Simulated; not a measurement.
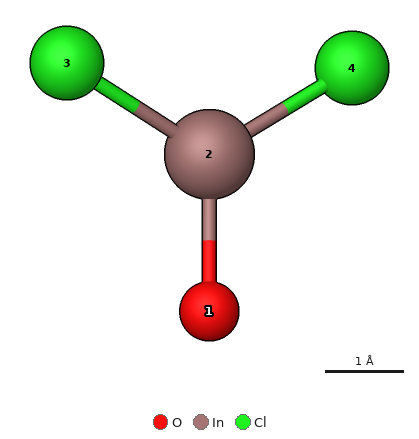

Figure 1. The structure as given in the input (ball-and-stick view, seen at a tilt; atoms are numbered from 1 in the order of the input). Sticks mark near contacts. Bond lengths as drawn: Cl–In 2.34 Å and In–O 2.03 Å.

**InCl$_{2}$O: single-point calculation**

- system: InCl$_{2}$O, multiplicity 2
- method: B2PLYP/def2-SVP, UKS, core potentials def2-SVP

The geometry was optimised with B3LYP/def2-SVP.

## Input file
```yaml
crystal:
  periodic: [false, false, false]
  atoms:
    - {symbol: O, position_ang: [-0.352872, 1.562648, -0.136705]}
    - {symbol: In, position_ang: [-0.082457, -0.444393, -0.098566]}
    - {symbol: Cl, position_ang: [1.757737, -1.332695, 1.042183]}
    - {symbol: Cl, position_ang: [-1.616108, -1.830460, -1.195612]}
basis:
  gaussian: {orbitals: def2-SVP}
magnetization: {spin_polarized: true, initial_magnetization: 1}
hamiltonian: {xc: {name: B2PLYP}}
correlation: {frozen_orbitals: {Cl: 5, In: 4, O: 1}}
```

Machine: 1 thread of Arm Neoverse V1, 24 GiB of memory available, shared host.

Launched with:
```bash
dft run in.yaml --threads 1 --pin off --max-ram 3480MiB --events-out events.jsonl --progress --plain --runs-dir runs
```

## What the program printed
```
Functional definition: B2PLYP
  name "B2PLYP"
  parameter a = 0.53
  parameter c = 0.27
  exchange = (1 - a)*b88_x + a*exact_x
  correlation = (1 - c)*lyp_c + c*(mp2_os + mp2_ss)
781 factors; integrals over basis functions are off by at most 2.3e-4 eV
mean field evaluation 1: about -32219.1905 eV, gradient 4.7e1 eV
mean field evaluation 2: about -32219.2680 eV, gradient 4.7e1 eV
mean field evaluation 4: about -32227.3270 eV, gradient 2.2e1 eV
mean field evaluation 8: about -32235.4583 eV, gradient 4.7e0 eV
mean field evaluation 16: about -32235.6106 eV, gradient 6.1e-3 eV
mean field evaluation 32: about -32235.6106 eV, gradient 1.1e-4 eV
mean field evaluation 64: about -32215.4554 eV, gradient 2.4e1 eV
mean field -32235.61063058 eV, -1184.6368405923 hartree, gradient 3.6e-6 eV, S^2 0.758705; 2 other end points of the search recorded, 0 dependent functions left out
15 core orbitals not correlated: weight in the atoms' cores, before any rotation towards them, 1.000 or more for the frozen orbitals, at most 0.000 for the correlated occupied ones
reference -32235.61078373 eV, -1184.6368462204 hartree; 17, 16 occupied and 44, 45 virtual orbitals, 781 factors
second order -16.18951544 eV of doubles, -0.00000000 eV of singles
Total energy: -32239.98195290 eV, -1184.7974837244 hartree
```

## Summary

```csv
quantity,value
outcome,converged
total energy,−1184.797484 hartree
SCF energy,−1184.636846 hartree
basis functions,76
⟨S²⟩,0.759
SCF solution under orbital rotations,stable
wall time,20 s
peak memory,0.29 GiB
```
